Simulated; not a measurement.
The electronic bands computed for WSi2As4 bilayer, AB.

Level of theory: plane-wave DFT, PBE-D3(BJ), built-in PAW. Run with cutoff 420 eV, 18×18×1 k-mesh, Fermi-Dirac occupations, smearing width 0.05 eV, 2 layers, stack WSi2As4 bilayer (AB), PAW set soft 2. The program's warnings: xc potential rough in thin density. Semilocal functionals give gaps that are too small, and excitons are not included. The field series itself is without spin-orbit coupling. The outer anions sit over the metal atoms, one of several polytypes of such layers and not the lowest for every compound.

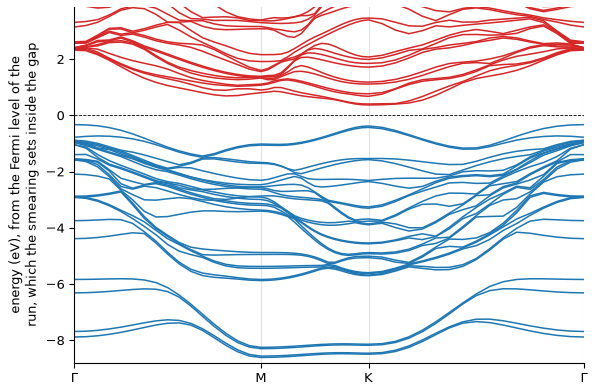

Electronic bands along the path; lines of filled and empty bands in two colours.

Q: Describe the result.

The path shows an indirect gap of 0.70 eV (valence top at Γ, conduction bottom at K). The least direct gap is 0.75 eV. The 164 valence electrons fill 82 bands exactly, which allows a gap.

The electronic bands at the labelled points (eV, zero at the Fermi level of the run, which the smearing sets inside the gap):

```tsv
point	band 79	band 80	band 81	band 82	band 83	band 84	band 85	band 86
Γ	-0.89	-0.89	-0.78	-0.33	2.32	2.36	2.36	2.36
M	-1.71	-1.68	-1.06	-1.02	0.81	0.90	1.07	1.11
K	-1.57	-1.54	-0.43	-0.38	0.37	0.40	0.68	0.77
Γ	-0.89	-0.89	-0.78	-0.33	2.32	2.36	2.36	2.36
```

Measured cost of this study's runs, whether or not they are used above (Si2As4W, 14 atoms), all on 4 threads of Arm Neoverse V1, shared host:

| run | level | k-mesh | cutoff | runs | wall time |
| --- | --- | --- | --- | --- | --- |
| cell relaxation | PBE-D3(BJ) | 12×12×1 | 420 eV | 1 | 12 min |
| SCF, bands and DOS | PBE-D3(BJ) | 18×18×1 | 420 eV | 2 | 2.9 to 3.2 min each |
| SCF and bands | PBE-D3(BJ) | 18×18×1 | 420 eV | 3 | 2.3 to 2.8 min each |
| SCF and bands | PBE, spin-orbit | 12×12×1 | 420 eV | 2 | 13 to 14 min each |
| SCF and bands (altered settings) | PBE-D3(BJ) | 18×18×1 | 349.7 eV | 1 | 1.8 min |

[Logs are printed without paths, hosts, clocks, repeated set-up lines and the standing remarks that a program may print on its own settings, such as how far it seeks lower states.]

[Hosts, paths, dates, database ids (printed as entryN), source tags and the programs' standing remarks are cut or masked in the printed files.]

[Maps of the electrostatic potential energy from the program leave out the sawtooth potential of an applied field or a dipole correction, so their vacuum need not be flat; planar profiles and work functions include it.]
